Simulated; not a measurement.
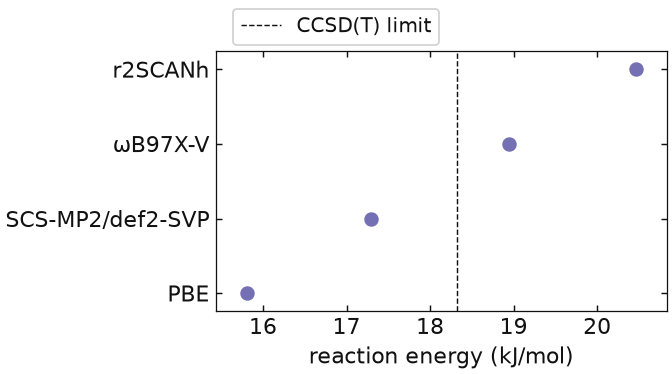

Electronic reaction energy of C₃H₅F₃ (CC(F)C(F)F) + BNH₄ (BN) → C₂H₇BFN (BNC(C)F) + CH₂F₂ (FCF) (SMILES in brackets) at several levels (functionals in def2-TZVPP unless a basis is named), isolated molecules at PBE0-D4 triple-zeta geometries, minima by their frequencies, no zero-point or thermal terms. The line is frozen-core CCSD(T) at the basis limit (MP2 extrapolated from triple and quadruple zeta, plus CCSD(T) less MP2 in a smaller set). No dispersion term is added to r2SCANh and PBE. The distance of SCS-MP2/def2-SVP to the limit includes basis error.

> Which level comes closest to the line (CCSD(T) limit), and which misses most?

Closest ωB97X-V (18.9 kJ/mol), against 18.3 kJ/mol; farthest PBE (15.8 kJ/mol).

> Give the values.

```csv
level,kJ/mol,less CCSD(T) limit
r2SCANh,20.5,2.1
ωB97X-V,18.9,0.6
SCS-MP2/def2-SVP,17.3,−1.0
PBE,15.8,−2.5
CCSD(T) limit,18.3,0.0
```

Caveats: one conformer of each flexible molecule.
